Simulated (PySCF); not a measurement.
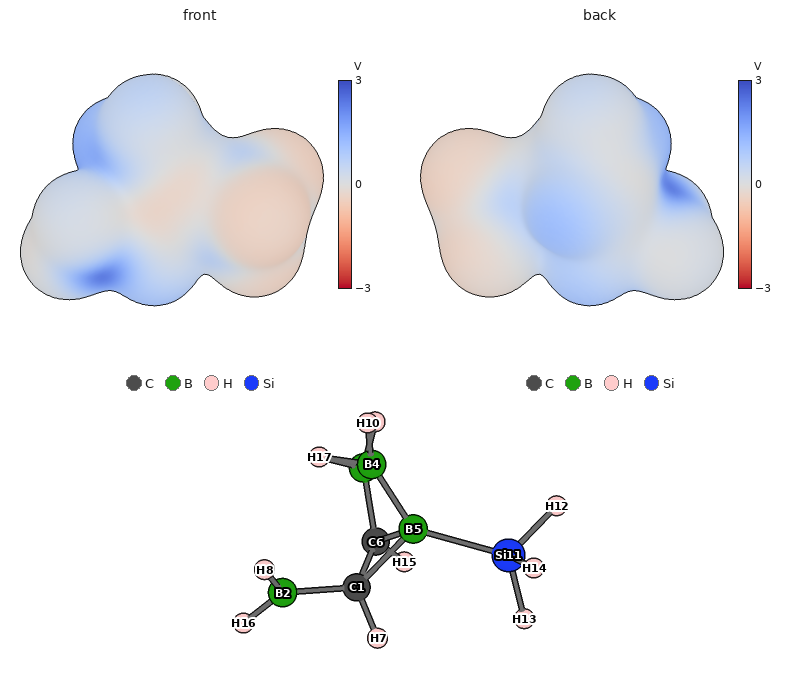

Figure. C2H10B4Si. The molecular electrostatic potential painted on the density surface at 0.002 e/bohr³, seen from the front and from behind; the colour scale runs from red (negative) to blue (positive). The bare structure is drawn below in the same view.

Geometry: GFN2-xTB.

Computed with PBE0/pcSseg-1, SCF density, gas phase, non-relativistic in PySCF 2.14.0.

```xyz
17

C    -1.0556   -0.5684   -0.1655
B    -2.4115    0.1934   -0.2297
B     0.5084    0.9826   -1.3393
B     0.2932    1.6438    0.3070
B     0.3705    0.0652    0.4654
C    -0.0264   -0.4114   -1.1877
H    -1.2344   -1.6213    0.0784
H    -2.6753    1.1075    0.4535
H     1.3378    1.3550   -2.0760
H     0.4963    2.6608    0.8450
Si    1.5978   -1.1565    1.3776
H     3.0211   -0.9978    1.0166
H     1.3256   -2.5870    1.1100
H     1.5746   -1.0604    2.8497
H     0.3920   -1.3034   -1.6376
H    -3.2278   -0.1993   -0.9770
H    -0.2861    1.8973   -0.8904
```

Describe the electrostatic potential map.

The most negative region (about −0.4 V) lies over H12 and H14, the most positive (about +2.0 V) over B2.

The PBE0/pcSseg-1 NMR shielding run behind this (17 atoms in its input) needed 30 s (wall time) on one thread of Arm Neoverse V1, with a peak memory of 0.77 GiB. The host was shared, so the time is rough.
